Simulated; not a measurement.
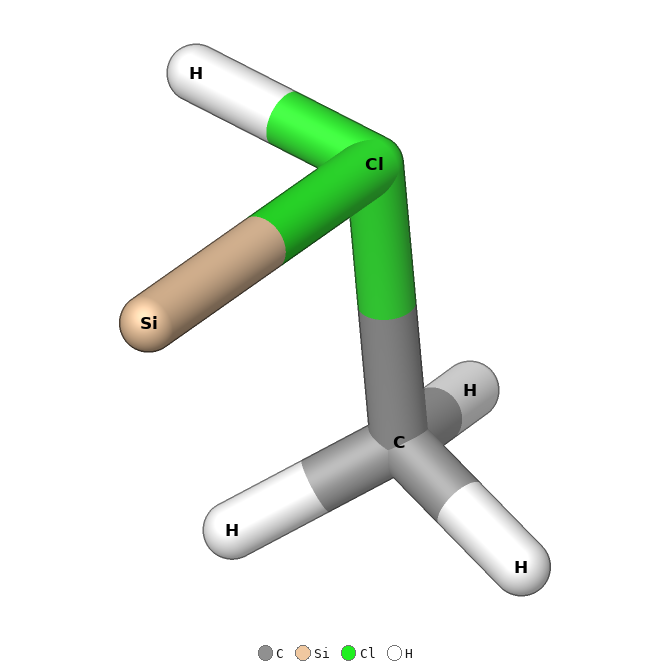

The picture shows the input geometry.

Input:

```yaml
crystal:
  periodic: [false, false, false]
  atoms:
    - {symbol: C, position_ang: [-0.595399, 0.441543, -0.320183]}
    - {symbol: Si, position_ang: [0.591031, -2.264920, 0.731638]}
    - {symbol: Cl, position_ang: [1.166807, -0.373466, -0.341001]}
    - {symbol: H, position_ang: [-0.488191, 1.501028, -0.591237]}
    - {symbol: H, position_ang: [-1.092331, 0.382273, 0.654124]}
    - {symbol: H, position_ang: [-1.246015, -0.023667, -1.068219]}
    - {symbol: H, position_ang: [1.595500, 0.239198, 0.758893]}
basis:
  gaussian: {orbitals: def2-SVPD}
total_charge: -1
hamiltonian: {xc: pbe, dispersion: d4}
relax: {f_tol: 0.03, max_steps: 250}
```

It was started with:

```sh
dft run in.yaml --threads 2 --pin off --events-out ev --progress --plain --max-ram 4352MiB
```

Output (its end):

```
mean field -21480.08929935 eV, -789.3787220238 hartree, gradient 1.6e-5 eV, S^2 0.000000; 5 other end points of the search recorded, 0 dependent functions left out
the calculation of the forces begins
reference -21480.08934486 eV, -789.3787236962 hartree; 21, 21 occupied and 82, 82 virtual orbitals, 929 factors
Total energy: -21480.25973827 eV, -789.3849855386 hartree
Atom 0 at    -0.876049     0.705415    -0.391295 Å, force     0.001939     0.008956    -0.007110 eV/Å
Atom 1 at     0.840820    -2.976651     0.384212 Å, force     0.001414     0.012574    -0.003252 eV/Å
Atom 2 at     1.141696    -0.963479    -0.068954 Å, force    -0.002439    -0.012012     0.001806 eV/Å
Atom 3 at    -0.543700     1.552068    -1.008695 Å, force    -0.005627    -0.016003     0.013631 eV/Å
Atom 4 at    -1.022775     0.878397     0.681699 Å, force     0.001697    -0.000515    -0.011695 eV/Å
Atom 5 at    -1.407446    -0.125680    -0.874965 Å, force     0.004466     0.006342     0.006467 eV/Å
Atom 6 at     1.798856     0.831920     1.102013 Å, force    -0.001449     0.000659     0.000153 eV/Å
Dipole moment:    -0.165468    -0.663800    -0.395240 e Å
```

The run behind this (7 atoms in its input) needed 42 s on 2 threads of Arm Neoverse V1. The host was shared, and the program was a development build.
